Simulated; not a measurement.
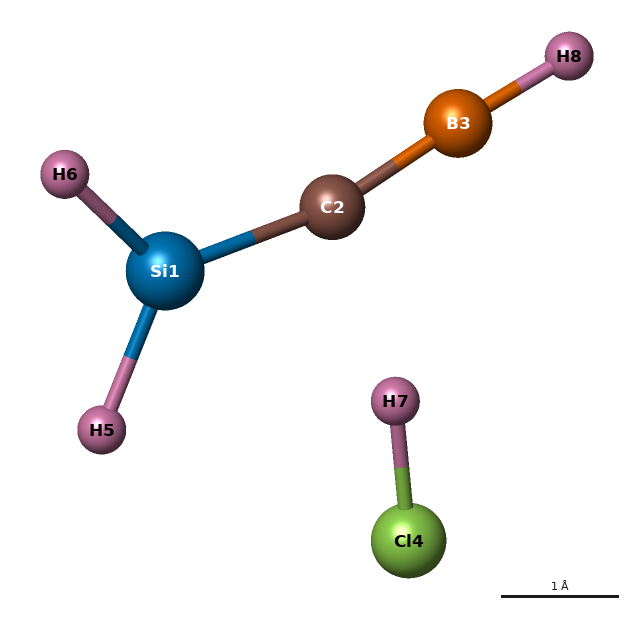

The atoms are numbered. The computed structure is the end point of a PBE0-D4/def2-TZVP optimisation. No frequency run is at hand to confirm it as a minimum.

What are the angles C2–Si1–H5, C2–Si1–H6, H5–Si1–H6, Si1–C2–B3, C2–B3–H8?

```json
{"angle": "C2–Si1–H5", "degrees": "123.8"}
{"angle": "C2–Si1–H6", "degrees": "123.8"}
{"angle": "H5–Si1–H6", "degrees": "112.4"}
{"angle": "Si1–C2–B3", "degrees": "166.0"}
{"angle": "C2–B3–H8", "degrees": "177.1"}
```

Timing: a run of the PBE0-D4/def2-TZVP calculation behind this (8 atoms in its input) took 46 s on 2 threads of Intel Xeon Platinum 8259CL. The host was shared with other jobs. The program was a development build.
